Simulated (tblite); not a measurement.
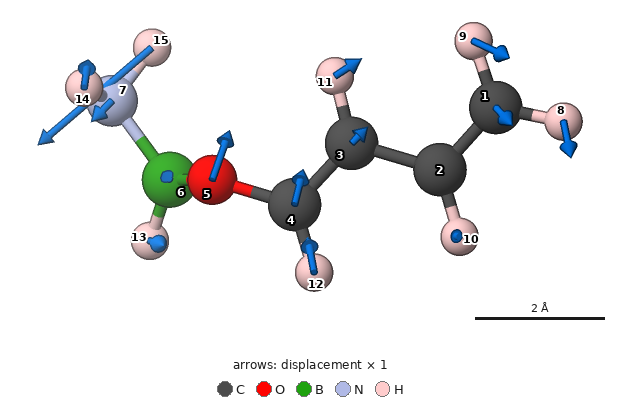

A relaxation of C$_{4}$H$_{8}$BNO. The starting structure is drawn; blue arrows show the displacements, at their true length. The two geometries are superimposed by the best rigid fit.

Style: ball-and-stick. Shown at a tilt.

Level of theory: GFN2-xTB geometry optimisation, gas phase (tblite 0.8.0). 

Which element moves most?

Hydrogen: up to 2.36 Å, against 0.98 Å for oxygen.

What happened in the run?

The largest move after the best rigid fit is that of H15, 2.36 Å. Largest moves by element: H 2.36 Å, O 0.98 Å, C 0.73 Å, N 0.50 Å, B 0.27 Å. Among the contacts that change: B6–N7 1.547 → 1.391 Å, O5–B6 1.462 → 1.367 Å, N7–H15 1.057 → 1.003 Å, N7–H14 1.057 → 1.005 Å. Among the angles between lasting bonds that change: B6–N7–H14 104.4° → 121.9°, B6–N7–H15 108.1° → 124.3°, H14–N7–H15 104.5° → 113.8°. Groups turn about C4–O5 by about 75°, O5–B6 by about 55°. After 118 geometry steps the energy has fallen by 1.819 eV. The run took 1 s on 1 thread of Arm Neoverse N1, on a shared host.
